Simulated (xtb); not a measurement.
**C2H6BClGe (SMILES C=[CH][GeH2][BH]Cl): GFN0-xTB**

What is the energy change on altering one bond length of C2H6BClGe at GFN0-xTB? 

The results are computed with xtb 6.7.1.

18 further runs of the same task are left out: 18 set aside as unsound or not needed.

## 1. The molecule

C2H6BClGe has 11 atoms, charge 0, and is taken as a singlet. SMILES: `C=[CH][GeH2][BH]Cl`. The shape comes from GFN2-xTB, which is rough for such elements, and wasn't checked as a minimum. This is one conformer, not always the lowest.

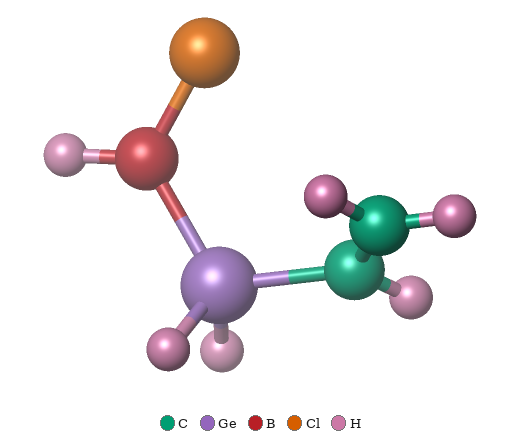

Viewed from a chosen angle; carbon teal, germanium purple, boron red, chlorine orange, hydrogen pink.

## 2. Energy and gradient at GFN0-xTB

coord

```
$coord angs
    -0.1139100     1.9504800     0.0902800  C
     0.7328500     1.0167200    -0.3127400  C
     0.6540200    -0.8463700     0.2848700  Ge
    -1.0677200    -1.8127700    -0.1802300  B
    -2.2748600    -0.9769500    -0.9950300  Cl
    -0.8962400     1.7347700     0.8026100  H
    -0.0711200     2.9698900    -0.2635100  H
     1.4979100     1.2806700    -1.0321400  H
     1.8873700    -1.5201400    -0.2574500  H
     0.9259900    -0.8627800     1.7664600  H
    -1.2742900    -2.9335300     0.0968700  H
$end
```

Started as:

```sh
$ xtb --grad --chrg 0 --gfn0 -P 1 -- coord | tee xtb.out
```

The log of the run:

```text
* xtb version 6.7.1
[...]
[WARNING] Please study the warnings concerning your input carefully
-1- prog_main_parseArguments: The use of '--gfn0' is discouraged, please use '--gfn 0' next time
########################################################################
[...]
          :  # basis functions                  44          :
[...]
          :  # electrons                        28          :
[...]
 Zeroth order Hamiltonian       ...        0 min,  0.000 sec ( 10.729%)
[...]
         ::                     SUMMARY                     ::
         :::::::::::::::::::::::::::::::::::::::::::::::::::::
         :: total energy             -15.209181561877 Eh    ::
         :: gradient norm              0.029934427566 Eh/a0 ::
         :: HOMO-LUMO gap              3.520652597865 eV    ::
         ::.................................................::
         :: H0 energy                -15.272071899355 Eh    ::
         :: repulsion energy           0.175432994128 Eh    ::
         :: electrostat energy        -0.109414517292 Eh    ::
         :: -> Gsolv                   0.000000000000 Eh    ::
         ::    -> Gsasa                0.000000000000 Eh    ::
         ::    -> Gshift               0.000000000000 Eh    ::
         :: dispersion energy         -0.003128139358 Eh    ::
         :: short-range corr.         -0.000000000000 Eh    ::
         :: add. restraining           0.000000000000 Eh    ::
         :: total charge               0.000000000000 e     ::
         :::::::::::::::::::::::::::::::::::::::::::::::::::::
[...]
        14        2.0000           -0.4005457             -10.8994 (HOMO)
        15                         -0.2711641              -7.3787 (LUMO)
[...]
     #   Z          covCN         q      C6AA      α(0)
     1   6 C        2.855    -0.237    36.230     9.834
     2   6 C        2.795    -0.345    39.898    10.314
     3  32 Ge       3.777     0.636   173.685    23.500
     4   5 B        2.712    -0.140    41.141    10.479
     5  17 Cl       0.867    -0.223   104.131    15.599
     6   1 H        0.926     0.143     1.442     1.878
     7   1 H        0.926     0.144     1.434     1.873
     8   1 H        0.925     0.159     1.331     1.804
     9   1 H        0.936    -0.117     6.196     3.892
    10   1 H        0.936    -0.111     5.974     3.822
    11   1 H        0.938     0.091     1.865     2.135
[...]
          | TOTAL ENERGY              -15.209181561877 Eh   |
          | GRADIENT NORM               0.029934427566 Eh/α |
          | HOMO-LUMO GAP               3.520652597865 eV   |
           -------------------------------------------------
[...]
```

Standard error:

```text
normal termination of xtb
```

Wall time 0.029 s (1 thread of Intel Xeon Platinum 8488C (Sapphire Rapids), shared host).

## 3. The distorted shape at the same level

.CHRG

```
0
```

.UHF

```
0
```

mol.xyz

```xyz
11
start
C     -0.72596100     1.73931900     0.66580300
C      0.12079900     0.80555900     0.26278300
Ge     0.04196900    -1.05753100     0.86039300
B     -1.67977100    -2.02393100     0.39529300
Cl    -2.88691100    -1.18811100    -0.41950700
H     -1.50829100     1.52360900     1.37813300
H     -0.68317100     2.75872900     0.31201300
H      1.49791000     1.28067000    -1.03214000
H      1.27531900    -1.73130100     0.31807300
H      0.31393900    -1.07394100     2.34198300
H     -1.88634100    -3.14469100     0.67239300
```

Started as:

```sh
$ xtb mol.xyz --gfn 0 --grad --json > xtb.out 2> xtb.err
```

The log of the run:

```text
* xtb version 6.7.1
[...]
          :  # basis functions                  44          :
[...]
          :  # electrons                        28          :
[...]
 Zeroth order Hamiltonian       ...        0 min,  0.000 sec ( 10.784%)
[...]
         ::                     SUMMARY                     ::
         :::::::::::::::::::::::::::::::::::::::::::::::::::::
         :: total energy             -15.126475799841 Eh    ::
         :: gradient norm              0.061792185023 Eh/a0 ::
         :: HOMO-LUMO gap              1.931160031340 eV    ::
         ::.................................................::
         :: H0 energy                -15.168593103594 Eh    ::
         :: repulsion energy           0.155399499532 Eh    ::
         :: electrostat energy        -0.109982121882 Eh    ::
         :: -> Gsolv                   0.000000000000 Eh    ::
         ::    -> Gsasa                0.000000000000 Eh    ::
         ::    -> Gshift               0.000000000000 Eh    ::
         :: dispersion energy         -0.003300073897 Eh    ::
         :: short-range corr.         -0.000000000000 Eh    ::
         :: add. restraining           0.000000000000 Eh    ::
         :: total charge              -0.000000000000 e     ::
         :::::::::::::::::::::::::::::::::::::::::::::::::::::
[...]
        14        2.0000           -0.4034377             -10.9781 (HOMO)
        15                         -0.3324689              -9.0469 (LUMO)
[...]
     #   Z          covCN         q      C6AA      α(0)
     1   6 C        2.855    -0.182    34.546     9.603
     2   6 C        1.870    -0.308    41.363    10.376
     3  32 Ge       3.777     0.643   173.546    23.490
     4   5 B        2.712    -0.138    41.074    10.470
     5  17 Cl       0.867    -0.217   103.914    15.582
     6   1 H        0.926     0.128     1.547     1.945
     7   1 H        0.926     0.142     1.447     1.881
     8   1 H        0.000     0.051     5.738     4.380
     9   1 H        0.936    -0.106     5.778     3.758
    10   1 H        0.936    -0.108     5.834     3.777
    11   1 H        0.938     0.094     1.836     2.119
[...]
          | TOTAL ENERGY              -15.126475799841 Eh   |
          | GRADIENT NORM               0.061792185023 Eh/α |
          | HOMO-LUMO GAP               1.931160031340 eV   |
           -------------------------------------------------
[...]
```

Standard error:

```text
normal termination of xtb
```

Run time: 0.029 s. Hardware: 1 thread of Intel Xeon Platinum 8488C (Sapphire Rapids), shared host.

## 4. What came out

At GFN0-xTB:

```
                                                         quantity         value
                                        first shape: total energy  -15.20918 Eh
                                       first shape: dipole moment        1.75 D
                                         first shape: HOMO energy     -10.90 eV
                                         first shape: LUMO energy      -7.38 eV
                                       first shape: HOMO–LUMO gap       3.52 eV
                                   first shape: dispersion energy  -8.21 kJ/mol
                            first shape: largest force on an atom    1.008 eV/Å
                      first shape: mean polarisability (D4 model)    85.1 bohr³
                                    distorted shape: total energy  -15.12648 Eh
                                   distorted shape: dipole moment        6.97 D
                                     distorted shape: HOMO energy     -10.98 eV
                                     distorted shape: LUMO energy      -9.05 eV
                                   distorted shape: HOMO–LUMO gap       1.93 eV
                               distorted shape: dispersion energy  -8.66 kJ/mol
                        distorted shape: largest force on an atom    2.213 eV/Å
                  distorted shape: mean polarisability (D4 model)    87.4 bohr³
energy change with the C2–H8 bond stretched from 1.083 to 1.949 Å      2.251 eV
```

With the C2–H8 bond stretched from 1.083 to 1.949 Å the energy rises by 2.25 eV (217 kJ/mol). The first shape isn't relaxed at this level, so the change isn't measured from a minimum. The largest force (first shape) is 1.01 eV/Å: the shape isn't a stationary point for this species at this level.
